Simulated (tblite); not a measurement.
# Energy and gradient calculation, with input and output: SiH$_{2}$SCl$_{2}$ (charge +1)

The run: energy and gradient calculation of SiH$_{2}$SCl$_{2}$, charge +1, multiplicity 2. Method and program: GFN1-xTB, R-SCC (tblite 0.8.0).

The geometry is that of the parent species in another charge or spin state. The geometry comes from this level: PBE0-D4/def2-TZVP.

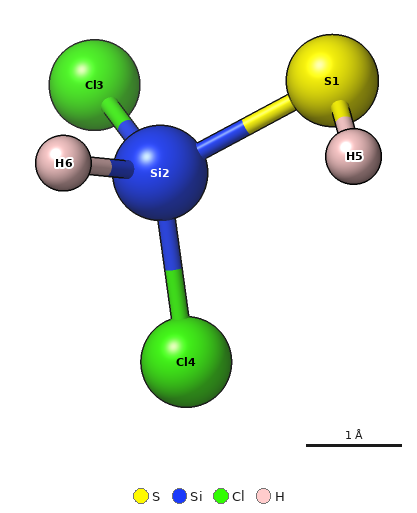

Figure 1. The structure as given in the input (ball-and-stick view, seen at a tilt; atoms are numbered from 1 in the order of the input).

Input (script.py)
```python
import json
import numpy as np
from tblite.interface import Calculator
from tblite.interface import symbols_to_numbers

symbols = list(map(str, np.loadtxt("start.xyz", skiprows=2, usecols=0, dtype=str, ndmin=1)))
numbers = np.array(symbols_to_numbers(symbols))
positions = np.loadtxt("start.xyz", skiprows=2, usecols=(1, 2, 3), ndmin=2) / 0.52917721

xtb = Calculator("GFN1-xTB", numbers, positions, charge=1, uhf=1)
xtb.set("verbosity", 0)
xtb.set("accuracy", 0.1)
sp = xtb.singlepoint()

print(f"Total energy: {sp.get('energy'):.8f} Eh")
eps = np.atleast_2d(sp.get("orbital-energies")) * 27.211386
occ = np.atleast_2d(sp.get("orbital-occupations"))
filled = occ.sum(axis=0) if eps.shape[0] == 1 else occ[0]
homo = np.nonzero(filled > 0.5)[0].max()
print("  MO   occupation   energy/eV")
for i in range(max(0, homo - 4), min(eps.shape[1], homo + 5)):
    print(f"{i + 1:4d} {filled[i]:10.4f} {eps[0, i]:12.4f}")
mu = sp.get("dipole") * 2.541746
print(f"dipole: {np.linalg.norm(mu):.4f} D, components " + " ".join(f"{c:.4f}" for c in mu))
q = sp.get("charges")
g = sp.get("gradient")
print("atom     charge      dE/dx        dE/dy        dE/dz   (Eh/bohr)")
for i, s in enumerate(symbols):
    print(f"{s:<2}{i + 1:<3} {q[i]:9.4f} {g[i, 0]:12.7f} {g[i, 1]:12.7f} {g[i, 2]:12.7f}")
print(f"gradient norm {np.linalg.norm(g):.6f} Eh/bohr")
out = {k: np.asarray(sp.get(k)).tolist() for k in ("energy", "gradient", "charges", "dipole", "orbital-energies", "orbital-occupations")}
out.update(symbols=symbols, positions=(positions * 0.529177210903).tolist())
json.dump(out, open("results.json", "w"))
```

File start.xyz
```
6

S     -1.479200     0.743900    -0.447400
Si     0.298900    -0.115500     0.304700
Cl    -0.078900    -0.550300     2.257200
Cl     0.810100    -1.815900    -0.703600
H     -0.968900     0.884900    -1.684800
H      1.460000     0.788900     0.227800
```

Launch command:
```bash
python script.py
```

What the program printed
```
Total energy: -14.78894352 Eh
  MO   occupation   energy/eV
   9     2.0000     -18.1021
  10     2.0000     -17.9345
  11     1.9800     -17.6259
  12     1.7989     -17.5609
  13     1.2211     -17.4927
  14     0.0000     -10.1524
  15     0.0000      -9.8961
  16     0.0000      -9.4994
  17     0.0000      -9.4090
dipole: 0.9586 D, components 0.5517 -0.0493 -0.7824
atom     charge      dE/dx        dE/dy        dE/dz   (Eh/bohr)
S 1     -0.0007   -0.0068692   -0.0032945    0.0159435
Si2      0.4250   -0.0058416    0.0201147   -0.0186983
Cl3      0.1480   -0.0053508   -0.0051655    0.0138517
Cl4      0.1613    0.0024308   -0.0107915   -0.0042669
H 5      0.2214    0.0086530   -0.0024564   -0.0074973
H 6      0.0449    0.0069777    0.0015932    0.0006673
gradient norm 0.040953 Eh/bohr
```

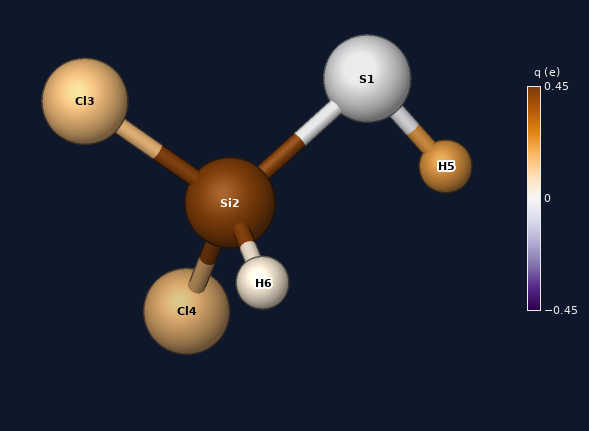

Figure 2. Mulliken charges, as the colour of each atom (ball-and-stick view, seen at a tilt; atoms are numbered from 1 in the order of the input). By element: S 0.00, Si +0.43, Cl +0.15 to +0.16 and H +0.04 to +0.22 e.

Key numbers

```json
{"quantity": "outcome", "value": "converged"}
{"quantity": "total energy", "value": "−14.788944 hartree"}
{"quantity": "basis functions", "value": "40"}
{"quantity": "largest force", "value": "1.444 eV/Å"}
{"quantity": "hardware", "value": "1 thread of Intel Xeon @ 2.70GHz, 189 GiB of memory available, shared host"}
{"quantity": "peak memory", "value": "0.067 GiB"}
```

Remarks

The record of the run, not the program, notes: no spin polarisation.

The tblite run behind this (6 atoms in its input) took 0.25 s of wall time on one thread of Intel Xeon at 2.7 GHz. The machine was shared with other jobs.
